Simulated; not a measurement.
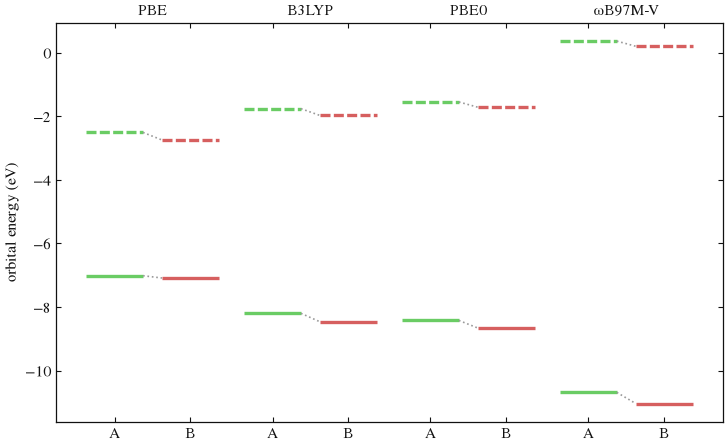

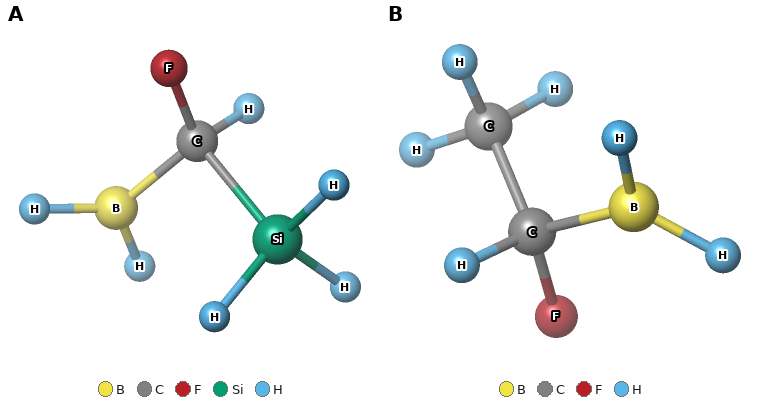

One change: A, CH₆BFSi (SMILES B[C@@H](F)[SiH3]), becomes B, C₂H₆BF (SMILES B[C@@H](C)F). SiH₃ on C is replaced by CH₃. HOMO (solid) and LUMO (dashed) computed in def2-TZVPP at PBE0-D4/def2-TZVP geometries, both minima by their frequencies, gas phase. Empty levels above zero depend strongly on the basis.

**What does the change do to HOMO and LUMO?**

PBE: the HOMO falls by 0.07 eV, the LUMO falls by 0.24 eV, and the separation goes from 4.51 to 4.34 eV. B3LYP: the HOMO falls by 0.27 eV, the LUMO falls by 0.21 eV, and the separation goes from 6.44 to 6.49 eV. PBE0: the HOMO falls by 0.24 eV, the LUMO falls by 0.17 eV, and the separation goes from 6.87 to 6.95 eV. ωB97M-V: the HOMO falls by 0.35 eV, the LUMO falls by 0.16 eV, and the separation goes from 11.05 to 11.24 eV.

**Do the functionals agree on the effect?**

They agree on the direction for both levels; the HOMO shift lies between −0.35 and −0.07 eV and the LUMO shift between −0.24 and −0.16 eV, while the separations themselves differ by up to 6.9 eV between functionals.
